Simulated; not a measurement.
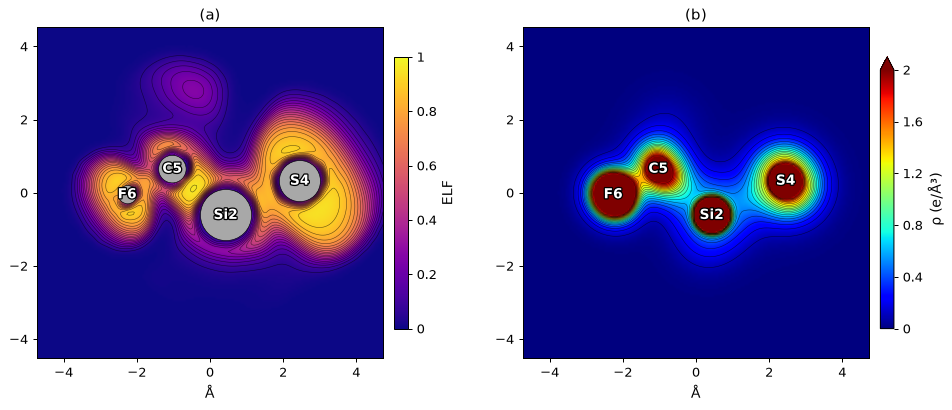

Figure 1: CH$_{3}$ClF$_{2}$OSSi. (a) electron localisation function; (b) total electron density on the plane of atoms S4, Si2 and C5. Grey discs cover the atomic cores in the ELF map.

These are results of RKS PBE/6-31G, not measurements.

```yaml
atoms:
  - { symbol: O, position_ang: [0.9749, -1.7628, 0.0094] }
  - { symbol: Si, position_ang: [-0.1835, -0.5194, 0.1890] }
  - { symbol: F, position_ang: [-1.7178, -0.9850, -0.3943] }
  - { symbol: S, position_ang: [-0.3418, 0.0390, 2.3347] }
  - { symbol: C, position_ang: [0.4974, 0.8749, -0.9609] }
  - { symbol: F, position_ang: [0.4046, 0.4615, -2.3132] }
  - { symbol: Cl, position_ang: [-0.5354, 2.4394, -0.7210] }
  - { symbol: H, position_ang: [0.8786, -2.6642, 0.3827] }
  - { symbol: H, position_ang: [-1.4278, 0.8968, 2.2187] }
  - { symbol: H, position_ang: [1.5338, 1.1685, -0.7422] }
```

Read the bonding off the picture.

- Atoms in the plane: Si, S, C and F.
- C–F (1.42 Å): the density is about 1.7 e/Å³ at the midpoint, with its minimum of 1.4 e/Å³ about 0.5 Å from C; the ELF peaks at about 0.80 between the atoms (a shared but strongly polarised pair).
- C–Si (1.93 Å): ρ at the midpoint is about 0.81 e/Å³; the ELF peaks at about 0.95 between the atoms, as expected for a covalent bond.
- Si–S (2.22 Å): ρ at the midpoint is about 0.61 e/Å³, with its minimum of 0.54 e/Å³ about 0.8 Å from Si; the ELF peaks at about 0.85 between the atoms (a shared electron pair).
- The ELF also peaks beside F6 and S4, away from the bonds: lone-pair regions.

Time and hardware: the PBE/6-31G relaxation behind this (10 atoms in its input) needed 67 s on one thread of Arm Neoverse V1, with a peak memory of 0.21 GiB. Launch command: `dft run input.yaml --threads 1 --pin off --max-ram 2048MiB --backend cpu --events-out ev --progress --plain --runs-dir out`. The host was shared with other jobs. The program was a development build.
